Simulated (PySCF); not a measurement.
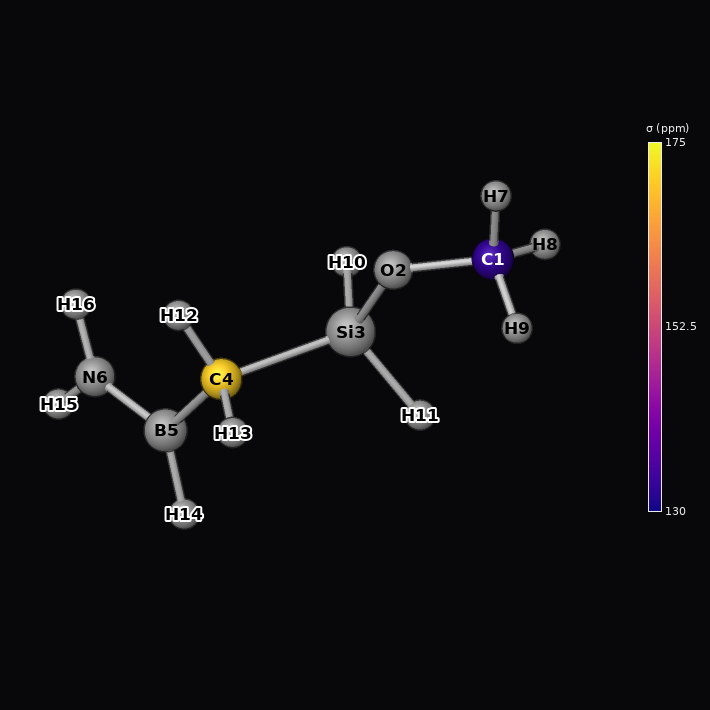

Atoms are coloured by their isotropic NMR shieldings (C only, the others grey). Geometry: an image of a reaction path computed with GFN2-xTB, not a minimum. Level of theory: GIAO PBE0/pcSseg-1 NMR shielding, non-relativistic, gas phase (PySCF 2.14.0).

List the isotropic NMR shieldings of the C atoms.

| atom | σ (ppm) |
| --- | --- |
| C1 | 133.0 |
| C4 | 170.5 |

The PBE0/pcSseg-1 NMR shielding run behind this (16 atoms in its input) took 27 s of wall time on one thread of Arm Neoverse N1, with a peak memory of 0.75 GiB. The host was shared, so the time is rough.
